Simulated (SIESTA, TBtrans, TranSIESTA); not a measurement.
# Transport through 5 atomic layers of Ge(001), Ge-terminated, between Au(100) leads (relaxed at zero bias, lead layers held)

Aim: how much does the transmission of 5 atomic layers of Ge(001), Ge-terminated, between Au(100) leads (relaxed at zero bias, lead layers held) hang on the level of theory, and what does each level cost? The current runs along the third cell vector; the first and last atoms are layers of the leads.

Main program and level: SIESTA 5.4.2, TranSIESTA 5.4.2 and TBtrans 5.4.2; PBE, numerical atomic orbitals (DZP), PseudoDojo norm-conserving files converted to PSML; other levels are named step by step, in the first sound run; inputs show where later runs differ.

## Step 1: The structure

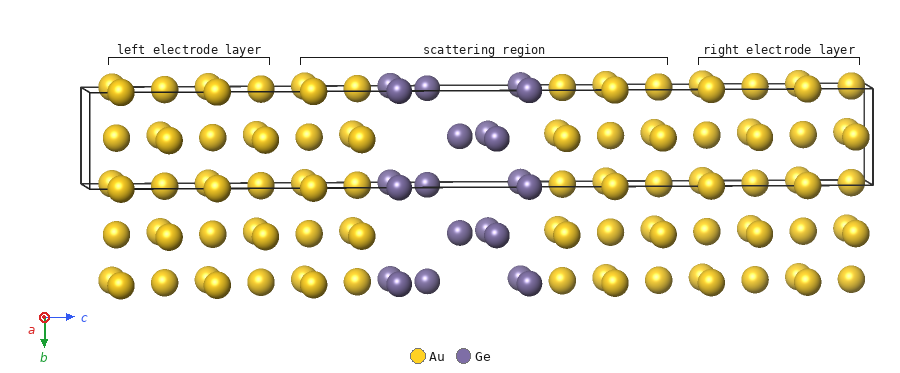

The starting structure, seen from the side, with the c axis across the page (gold yellow, germanium purple). 1×2×1 cells are drawn. Some periodic images of atoms are drawn too.

The cell holds 31 atoms: 26 Au and 5 Ge. Cell: a = 4.170 Å, b = 4.170 Å, c = 33.895 Å, α = 90.0°, β = 90.0°, γ = 90.0°. Regions: left electrode layer, 8 atoms (8 Au); scattering region, 15 atoms (10 Au and 5 Ge); right electrode layer, 8 atoms (8 Au). The structure's axis is c.

## Step 2: Relaxing the channel

The cell was put together by a script, and a conductance hangs on how the channel binds, so the channel relaxes first, in a cell of fixed length. The input lists the atoms that are held; the electrode layers are among them, since they must match the electrode run.

File RELAX.fdf:

```
SystemLabel RELAX
NumberOfAtoms 31
NumberOfSpecies 2
%block ChemicalSpeciesLabel
  1 79 Au
  2 32 Ge
%endblock ChemicalSpeciesLabel
LatticeConstant 1.0 Ang
%block LatticeVectors
  4.170000 0.000000 0.000000
  0.000000 4.170000 0.000000
  0.000000 0.000000 33.895206
%endblock LatticeVectors
AtomicCoordinatesFormat Ang
%block AtomicCoordinatesAndAtomicSpecies
  0.000000 0.000000 1.042500 1
  2.085000 2.085000 1.042500 1
  2.085000 0.000000 3.127500 1
  0.000000 2.085000 3.127500 1
  0.000000 0.000000 5.212500 1
  2.085000 2.085000 5.212500 1
  2.085000 0.000000 7.297500 1
  0.000000 2.085000 7.297500 1
  0.000000 0.000000 9.382500 1
  2.085000 2.085000 9.382500 1
  2.085000 0.000000 11.467500 1
  0.000000 2.085000 11.467500 1
  0.000000 0.000000 13.086875 2
  2.085000 0.000000 14.495989 2
  2.085000 2.085000 15.905103 2
  0.000000 2.085000 17.314217 2
  0.000000 0.000000 18.723331 2
  2.085000 0.000000 20.342706 1
  0.000000 2.085000 20.342706 1
  0.000000 0.000000 22.427706 1
  2.085000 2.085000 22.427706 1
  2.085000 0.000000 24.512706 1
  0.000000 2.085000 24.512706 1
  0.000000 0.000000 26.597706 1
  2.085000 2.085000 26.597706 1
  2.085000 0.000000 28.682706 1
  0.000000 2.085000 28.682706 1
  0.000000 0.000000 30.767706 1
  2.085000 2.085000 30.767706 1
  2.085000 0.000000 32.852706 1
  0.000000 2.085000 32.852706 1
%endblock AtomicCoordinatesAndAtomicSpecies
XC.Functional GGA
XC.Authors PBE
PAO.BasisSize DZP
PAO.EnergyShift 0.01 Ry
PAO.SplitNorm 0.15
Mesh.Cutoff 300 Ry
ElectronicTemperature 800 K
Spin non-polarized
MaxSCFIterations 100
SCF.MustConverge false
SCF.DM.Tolerance 0.0002
SCF.H.Tolerance 0.002 eV
SCF.Mixer.Method Pulay
SCF.Mixer.Weight 0.05
SCF.Mixer.History 10
WriteMullikenPop 1
%block kgrid.MonkhorstPack
  6 0 0 0.0
  0 6 0 0.0
  0 0 2 0.0
%endblock kgrid.MonkhorstPack
Diag.ParallelOverK true
MD.TypeOfRun Broyden
MD.Steps 40
MD.MaxForceTol 0.05 eV/Ang
MD.MaxDispl 0.15 Ang
Geometry.Must.Converge false
WriteForces true
WriteMDXmol true
%block Geometry.Constraints
  atom [1 -- 8]
  atom [24 -- 31]
%endblock Geometry.Constraints
```

The run is started by

```console
$ OMP_NUM_THREADS=1 mpirun -n 4 siesta RELAX.fdf > relax.out
```

Output:

```text
[set-up: chosen lines alone; mixer, timer, moment and ruler lines and repeats of a warning are left out throughout]
                           *  WELCOME TO SIESTA  *
reinit: Reading from file RELAX.fdf
reinit: System Label: RELAX
Semicore shell(s) with  8 electrons included in the valence for Au
Semicore shell(s) with 10 electrons included in the valence for Ge
%block PAO.Basis                 # Define Basis set
# WARNING: This information might be incomplete!
Au                    5                    # Species label, number of l-shells
 n=5   0   1                         # n, l, Nzeta
   2.437
   1.000
 n=6   0   2                         # n, l, Nzeta
   6.130      4.444
   1.000      1.000
 n=5   1   1                         # n, l, Nzeta
   2.867
   1.000
 n=6   1   1                         # n, l, Nzeta
   6.130
   1.000
 n=5   2   2                         # n, l, Nzeta
   4.668      3.122
   1.000      1.000
Ge                    4                    # Species label, number of l-shells
 n=4   0   2                         # n, l, Nzeta
   5.264      3.748
   1.000      1.000
 n=4   1   2                         # n, l, Nzeta
   6.996      5.083
   1.000      1.000
 n=3   2   1                         # n, l, Nzeta
   2.782
   1.000
 n=4   2   1                         # n, l, Nzeta
   6.996
   1.000
%endblock PAO.Basis
siesta: System type = bulk
initatomlists: Number of atoms, orbitals, and projectors:     31   584   740
redata: Spin configuration                          = none
redata: Mesh Cutoff                                 =   300.0000 Ry
redata: Max. number of SCF Iter                     =      100
Total number of electrons:   564.000000
siesta: k-grid: Number of k-points = 46
  [ 1 -- 8 ]
  [ 24 -- 31 ]
                        Begin Broyden opt. move =      0
Attempting to read DM from file... Failed...
InitMesh: MESH = 48 x 48 x 360 = 829440
InitMesh: Mesh cutoff (required, used) =   300.000   311.767 Ry
[...]
iscf     Eharris(eV)        E_KS(eV)     FreeEng(eV)     dDmax    Ef(eV) dHmax(eV)
   scf:    1  -114311.467058  -116071.897907  -116072.151551  1.726341 -0.022409193.330441
   scf:    2   -65599.808587  -101613.982313  -101614.256710  9.971357  1.008503705.522584
   scf:    3  -115955.816887  -116855.397601  -116855.569711 10.135630 -0.411842 51.184509
   scf:    4  -116923.810782  -116908.388236  -116908.589744  0.250599 -0.524782 12.725161
   scf:    5  -116938.242030  -116923.965912  -116924.154847  0.114354 -0.729636  8.603615
   scf:    6  -116983.299687  -116959.831674  -116959.973844  0.423963 -1.520673  6.113232
   scf:    7  -116964.378202  -116963.154987  -116963.287900  0.134619 -1.753915  5.696105
   scf:    8  -116963.948231  -116963.932824  -116964.063124  0.067678 -1.852065  2.216054
   scf:    9  -116962.962058  -116963.877092  -116964.009144  0.076980 -1.896082  1.677637
   scf:   10  -116963.979556  -116964.065387  -116964.196627  0.033939 -1.898793  2.603421
   scf:   11  -116964.281330  -116964.199951  -116964.330958  0.019893 -1.905816  1.816506
   scf:   12  -116964.261895  -116964.260006  -116964.391588  0.007676 -1.909763  0.296734
[... 160 or more further cycles, with the geometry moves between them ...]
   scf:    2   -26274.876825   -86811.467016   -86811.754035 15.938235 -0.177767**********
   scf:    3  -117047.793429  -116963.366698  -116963.496553 15.908841 -1.943791  6.709061
   scf:    4  -116964.551425  -116964.328829  -116964.459555  0.023189 -1.943399  3.242819
   scf:    5  -116964.557336  -116964.457345  -116964.587666  0.005782 -1.944822  2.183338
   scf:    6  -116964.582140  -116964.540440  -116964.670338  0.006869 -1.946357  0.795895
   scf:    7  -116964.553927  -116964.550912  -116964.680630  0.004461 -1.946768  0.150274
   scf:    8  -116964.549381  -116964.550279  -116964.680041  0.000940 -1.946574  0.238684
   scf:    9  -116964.551511  -116964.551251  -116964.680965  0.001463 -1.946669  0.032629
   scf:   10  -116964.551264  -116964.551262  -116964.680980  0.000422 -1.946665  0.020674
mix: Pulay -- inversion failed, > SVD [rank/size] 3 / 9
   scf:   11  -116964.551265  -116964.551264  -116964.680985  0.000046 -1.946657  0.012647
   scf:   12  -116964.551219  -116964.551255  -116964.680973  0.000294 -1.946672  0.029433
   scf:   13  -116964.551256  -116964.551263  -116964.680988  0.000198 -1.946660  0.000656
SCF Convergence by DM+H criterion
max |DM_out - DM_in|         :     0.0001981516
max |H_out - H_in|      (eV) :     0.0006558824
SCF cycle converged after 13 iterations
[...]
siesta: E_KS(eV) =          -116964.5513
[...]
Max    0.035628    constrained
[...]
outcoor: Relaxed atomic coordinates (Ang):
[...]
siesta: Final energy (eV):
siesta:  Band Struct. =  -17991.838883
siesta:       Kinetic =   39181.079246
siesta:       Hartree =   56301.531652
siesta:         Edftu =       0.000000
siesta:       Eso     =       0.000000
siesta:    Ext. field =       0.000000
siesta:         Exch. =  -20159.496546
siesta:         Corr. =   -1229.261229
siesta:     Bulk bias =       0.000000
siesta:   Exch.-corr. =  -21388.757775
siesta:  Ion-electron = -154576.786278
siesta:       Ion-ion =  -36481.618107
siesta:       Ekinion =       0.000000
siesta: D3 dispersion =       0.000000
siesta:         Total = -116964.551263
siesta:         Fermi =      -1.946660
siesta: Atomic forces (eV/Ang):
siesta:      1   -0.000000    0.000000   -0.005763
siesta:      2    0.000000   -0.000000   -0.021315
siesta:      3   -0.000000   -0.000000   -0.009651
siesta:      4    0.000000   -0.000000   -0.012247
siesta:      5   -0.000000    0.000000    0.018179
siesta:      6   -0.000000   -0.000000   -0.030255
siesta:      7   -0.000000    0.000000   -0.383445
siesta:      8    0.000000   -0.000000   -0.398612
siesta:      9    0.000000    0.000000    0.000953
siesta:     10   -0.000000   -0.000000   -0.021987
siesta:     11   -0.000000    0.000000    0.026230
siesta:     12    0.000001   -0.000000   -0.002249
siesta:     13    0.000001    0.000000    0.022319
siesta:     14   -0.000000    0.000001    0.011399
siesta:     15    0.000000   -0.000001    0.025942
siesta:     16    0.000000    0.000000    0.034995
siesta:     17    0.000000   -0.000000    0.022490
siesta:     18   -0.000001   -0.000001    0.035628
siesta:     19    0.000001    0.000000   -0.018589
siesta:     20   -0.000000   -0.000000    0.019419
siesta:     21   -0.000001    0.000000    0.024538
siesta:     22    0.000000    0.000000    0.007414
siesta:     23    0.000000   -0.000000    0.005063
siesta:     24    0.000000    0.000000    0.274428
siesta:     25    0.000000   -0.000000    0.317031
siesta:     26   -0.000000    0.000000   -0.000514
siesta:     27    0.000000   -0.000000   -0.004632
siesta:     28   -0.000000   -0.000000    0.020658
siesta:     29    0.000000    0.000000    0.036417
siesta:     30   -0.000000    0.000000    0.003315
siesta:     31    0.000000   -0.000000    0.004036
siesta: ----------------------------------------
siesta:    Tot    0.000001   -0.000000    0.001196
[...]
WARNING: BASIS_ENTHALPY and BASIS_HARRIS_ENTHALPY files are deprecated. They will be removed in future releases.
[...]
Mulliken Atomic Populations:
Atom #   charge [q] valence [e]  Species
     1    -0.001803   19.001803  Au
     2    -0.000508   19.000508  Au
     3     0.000726   18.999274  Au
     4     0.001151   18.998849  Au
     5     0.005024   18.994976  Au
     6     0.005360   18.994640  Au
     7    -0.000110   19.000110  Au
     8    -0.002546   19.002546  Au
     9    -0.000898   19.000898  Au
    10    -0.076492   19.076492  Au
    11     0.181166   18.818834  Au
    12     0.414079   18.585921  Au
    13    -0.630364   14.630364  Ge
    14     0.102319   13.897681  Ge
    15     0.005882   13.994118  Ge
    16     0.098684   13.901316  Ge
    17    -0.621580   14.621580  Ge
    18     0.407316   18.592684  Au
    19     0.173054   18.826946  Au
    20     0.006164   18.993836  Au
    21    -0.064452   19.064452  Au
    22    -0.009006   19.009006  Au
    23    -0.005718   19.005718  Au
    24     0.001470   18.998530  Au
    25     0.001944   18.998056  Au
    26     0.004429   18.995571  Au
    27     0.004052   18.995948  Au
    28    -0.001639   19.001639  Au
    29    -0.000386   19.000386  Au
    30     0.001334   18.998666  Au
    31     0.001347   18.998653  Au
--------------------
 Total    -0.000000
[...]
Job completed
Job completed
```

Wall time 40 min (4 MPI ranks of Arm Neoverse V1, shared host); peak memory 1.3 GiB.

The steps of the relaxation:

| step | energy less that of the first step (eV) |
| --- | --- |
| 1 | 0.0000 |
| 2 | -0.0427 |
| 3 | -0.1913 |
| 4 | -0.1729 |
| 5 | -0.2244 |
| 6 | -0.2447 |
| 7 | -0.2462 |
| 8 | -0.2604 |
| 9 | -0.2645 |
| 10 | -0.2664 |
| 11 | -0.2742 |
| 12 | -0.2764 |
| 13 | -0.2783 |

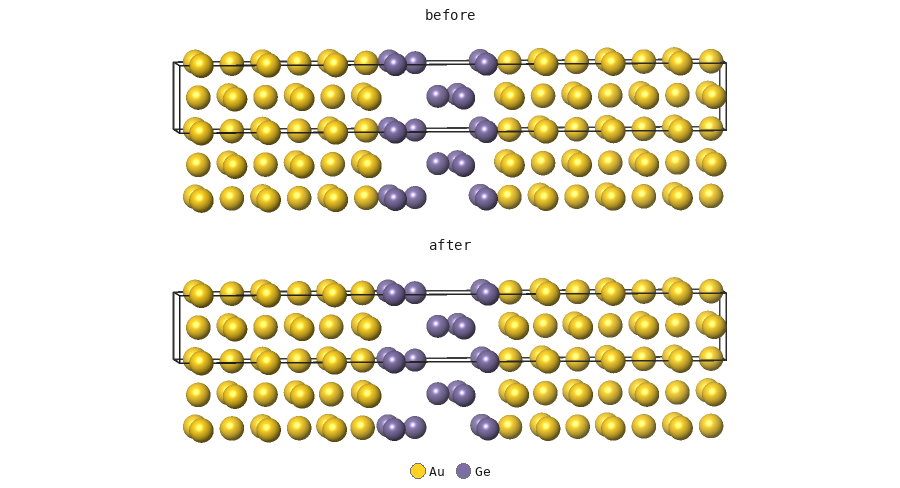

Before and after, at one scale.

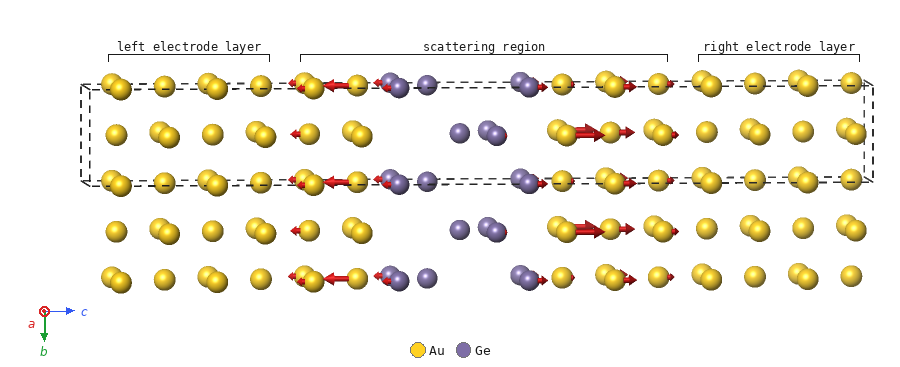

Displacements in the relaxation, exaggerated; the longest in the cell stands for 0.27 Å. 1×2×1 cells are drawn. Some periodic images of atoms are drawn too.

The atoms that moved most (Å):

| atom | dx | dy | dz | length |
| --- | --- | --- | --- | --- |
| Au19 | 0.000 | 0.000 | 0.269 | 0.269 |
| Au11 | 0.000 | 0.000 | -0.234 | 0.234 |
| Au21 | 0.000 | 0.000 | 0.145 | 0.145 |
| Au20 | 0.000 | 0.000 | 0.121 | 0.121 |
| Ge17 | 0.000 | 0.000 | 0.095 | 0.095 |
| Au10 | 0.000 | 0.000 | -0.093 | 0.093 |
| Ge13 | 0.000 | 0.000 | -0.080 | 0.080 |
| Au9 | 0.000 | 0.000 | -0.073 | 0.073 |

The relaxed structure:

```xyz
31
Lattice="4.1700 0.0000 0.0000 0.0000 4.1700 0.0000 0.0000 0.0000 33.8952" Properties=species:S:1:pos:R:3 pbc="T T T"
Au    0.0000    0.0000    1.0425
Au    2.0850    2.0850    1.0425
Au    2.0850    0.0000    3.1275
Au    0.0000    2.0850    3.1275
Au    0.0000    0.0000    5.2125
Au    2.0850    2.0850    5.2125
Au    2.0850    0.0000    7.2975
Au    0.0000    2.0850    7.2975
Au    0.0000    0.0000    9.3092
Au    2.0850    2.0850    9.2896
Au    2.0850    0.0000   11.2339
Au    0.0000    2.0850   11.4545
Ge    0.0000    0.0000   13.0064
Ge    2.0850    0.0000   14.4805
Ge    2.0850    2.0850   15.9069
Ge    0.0000    2.0850   17.3359
Ge    0.0000    0.0000   18.8188
Au    2.0850    0.0000   20.3790
Au    0.0000    2.0850   20.6114
Au    0.0000    0.0000   22.5486
Au    2.0850    2.0850   22.5725
Au    2.0850    0.0000   24.5788
Au    0.0000    2.0850   24.5784
Au    0.0000    0.0000   26.5977
Au    2.0850    2.0850   26.5977
Au    2.0850    0.0000   28.6827
Au    0.0000    2.0850   28.6827
Au    0.0000    0.0000   30.7677
Au    2.0850    2.0850   30.7677
Au    2.0850    0.0000   32.8527
Au    0.0000    2.0850   32.8527
```

This step gave:

| Item | Value |
| --- | --- |
| free energy | -116964.6810 eV |
| Fermi energy | -1.947 eV |
| orbitals | 584 |
| largest force component on a free atom | 0.03563 eV/Å |
| geometry steps | 14 |

The path lists 13 of the run's 14 geometries; the energy of the last one is missing from the table. From the first geometry to the last the energy changes by -0.280 eV.

(Part 1 of 5 ends here.)

[Logs are printed without paths, hosts, clocks, repeated set-up lines and the standing remarks that a program may print on its own settings, such as how far it seeks lower states.]

[Hosts, paths, dates, database ids (printed as entryN), source tags and the programs' standing remarks are cut or masked in the printed files.]

[The hand estimate by Mott's formula is printed only where it lies within 25 % of the full integral.]
